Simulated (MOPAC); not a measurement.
# C2H5BClSi− (SMILES BC(=C)[SiH-]Cl): PM6 (COSMO acetone)

Aim: the vertical singlet–triplet gap of C2H5BClSi− at PM6 (COSMO acetone), from 2 runs. The job is set up through an ASE script.

The calculation is run with MOPAC 23.2.5.

5 further runs of the same task are left out: 2 that didn't finish, 3 set aside as unsound or not needed.

### 1 Starting point

C2H5BClSi−: 10 atoms, total charge -1, spin state singlet. As SMILES, `BC(=C)[SiH-]Cl`. The shape is that of a GFN2-xTB optimisation. This is one conformer, not always the lowest.

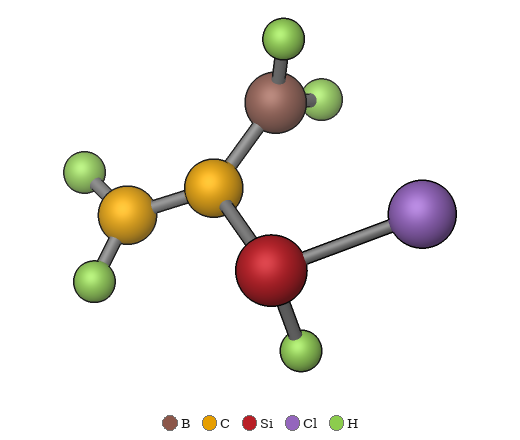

The structure, seen from a chosen angle (boron brown, carbon amber, silicon red, chlorine purple, hydrogen green).

### 2 The energy at PM6 (COSMO acetone)

mol.xyz reads:

```xyz
10

B     -1.397780     0.081950    -0.186920
C     -0.002400    -0.179510     0.324990
C      0.506990    -1.109030     1.127020
Si     1.250660     1.159110    -0.269870
Cl     0.093760     2.310270    -1.830540
H     -2.053400     0.957010     0.261170
H     -1.839570    -0.538590    -1.092320
H     -0.101350    -1.876580     1.598300
H      1.564930    -1.158010     1.364870
H      1.978170     0.353370    -1.296700
```

job.py reads:

```python
from ase.calculators.mopac import MOPAC
from ase.io import read

mol = read("mol.xyz")
calc = MOPAC(label="job", method="PM6", task="1SCF GRADIENTS EPS=20.5 THREADS=1 AUX(PRECISION=6)", charge=-1)
mol.calc = calc
energy = mol.get_potential_energy()
print(f"heat of formation: {energy:.6f} eV")
print("forces (eV/A):")
for sym, f in zip(mol.get_chemical_symbols(), mol.get_forces()):
    print(f"{sym:2s} {f[0]:10.5f} {f[1]:10.5f} {f[2]:10.5f}")
homo, lumo = calc.get_homo_lumo_levels()
print(f"HOMO {homo:.3f} eV, LUMO {lumo:.3f} eV, gap {lumo - homo:.3f} eV")
```

Started as:

```console
$ export ASE_MOPAC_COMMAND="mopac PREFIX.mop > /dev/null 2>&1"
$ python job.py
```

Output:

```text
heat of formation: -3.319466 eV
forces (eV/A):
B    -0.60927   -0.07953   -0.12029
C     0.57001    0.03885    0.20322
C    -0.39722    0.18933   -0.15602
Si   -0.12105    0.23425    0.22557
Cl   -0.24888    0.15130   -0.02475
H     0.00724    0.09438    0.12125
H     0.10796   -0.05874   -0.07653
H     0.14956    0.00168   -0.02532
H     0.03503   -0.20728    0.17460
H     0.50662   -0.36425   -0.32173
HOMO -7.719 eV, LUMO -1.313 eV, gap 6.407 eV
```

The calculator wrote job.mop:

```
PM6 1SCF GRADIENTS EPS=20.5 THREADS=1 AUX(PRECISION=6) DISP RELSCF=0.0001 CHARGE=-1 
Title: ASE calculation

 B  -1.39778 1 0.08195 1 -0.18692 1
 C  -0.0024 1 -0.17951 1 0.32499 1
 C  0.50699 1 -1.10903 1 1.12702 1
 Si 1.25066 1 1.15911 1 -0.26987 1
 Cl 0.09376 1 2.31027 1 -1.83054 1
 H  -2.0534 1 0.95701 1 0.26117 1
 H  -1.83957 1 -0.53859 1 -1.09232 1
 H  -0.10135 1 -1.87658 1 1.5983 1
 H  1.56493 1 -1.15801 1 1.36487 1
 H  1.97817 1 0.35337 1 -1.2967 1
```

It took 1.1 s on 1 thread of Arm Neoverse N1, shared host.

### 3 The triplet

mol.xyz is that of step 2.

job.py reads:

```python
from ase.calculators.mopac import MOPAC
from ase.io import read

atoms = read("mol.xyz")
calc = MOPAC(label="job", method="PM6", task="1SCF GRADIENTS OPEN(2,2) EPS=20.5 THREADS=1 AUX(PRECISION=6) TRIPLET", charge=-1)
atoms.calc = calc
epot = atoms.get_potential_energy()
print(f"heat of formation: {epot:.6f} eV")
print("forces (eV/A):")
for sym, f in zip(atoms.get_chemical_symbols(), atoms.get_forces()):
    print(f"{sym:2s} {f[0]:10.5f} {f[1]:10.5f} {f[2]:10.5f}")
print("heat of formation (kcal/mol): %.4f" % (calc.get_final_heat_of_formation() / 0.0433641153))
```

Started as:

```console
$ export ASE_MOPAC_COMMAND="mopac PREFIX.mop > /dev/null 2>&1"
$ python job.py
```

Output:

```text
heat of formation: -1.927066 eV
forces (eV/A):
B    -0.71796    0.10198   -0.25226
C     0.98825    0.44124    0.70172
C    -0.38700   -0.12186   -0.00980
Si   -0.99415   -0.46358   -1.15616
Cl    0.10313   -0.04391    0.53049
H     0.03169    0.09636    0.12730
H     0.12231   -0.05262   -0.06212
H     0.15621    0.00496   -0.14018
H    -0.02957   -0.08582    0.16737
H     0.72709    0.12326    0.09361
heat of formation (kcal/mol): -44.4392
```

The calculator wrote job.mop:

```
PM6 1SCF GRADIENTS OPEN(2,2) EPS=20.5 THREADS=1 AUX(PRECISION=6) TRIPLET DISP RELSCF=0.0001 CHARGE=-1 
Title: ASE calculation

 B  -1.39778 1 0.08195 1 -0.18692 1
 C  -0.0024 1 -0.17951 1 0.32499 1
 C  0.50699 1 -1.10903 1 1.12702 1
 Si 1.25066 1 1.15911 1 -0.26987 1
 Cl 0.09376 1 2.31027 1 -1.83054 1
 H  -2.0534 1 0.95701 1 0.26117 1
 H  -1.83957 1 -0.53859 1 -1.09232 1
 H  -0.10135 1 -1.87658 1 1.5983 1
 H  1.56493 1 -1.15801 1 1.36487 1
 H  1.97817 1 0.35337 1 -1.2967 1
```

Run time: 1.2 s. Hardware: 1 thread of Arm Neoverse N1, shared host.

### 4 Results

At PM6 (COSMO acetone):

```
                                          quantity           value
                             singlet: total energy    -25.68011 Eh
                              singlet: HOMO energy        -7.72 eV
                              singlet: LUMO energy        -1.31 eV
                            singlet: HOMO–LUMO gap         6.41 eV
singlet: heat of formation at this unrelaxed shape  -76.5 kcal/mol
                 singlet: largest force on an atom      0.702 eV/Å
                             triplet: total energy    -25.62894 Eh
triplet: heat of formation at this unrelaxed shape  -44.4 kcal/mol
                 triplet: largest force on an atom      1.594 eV/Å
  vertical energy of the triplet above the singlet        1.392 eV
```

**Reading.** At this shape the triplet lies 1.39 eV (134 kJ/mol) above the singlet. The largest force (singlet) is 0.70 eV/Å: the shape isn't a stationary point for this species at this level.
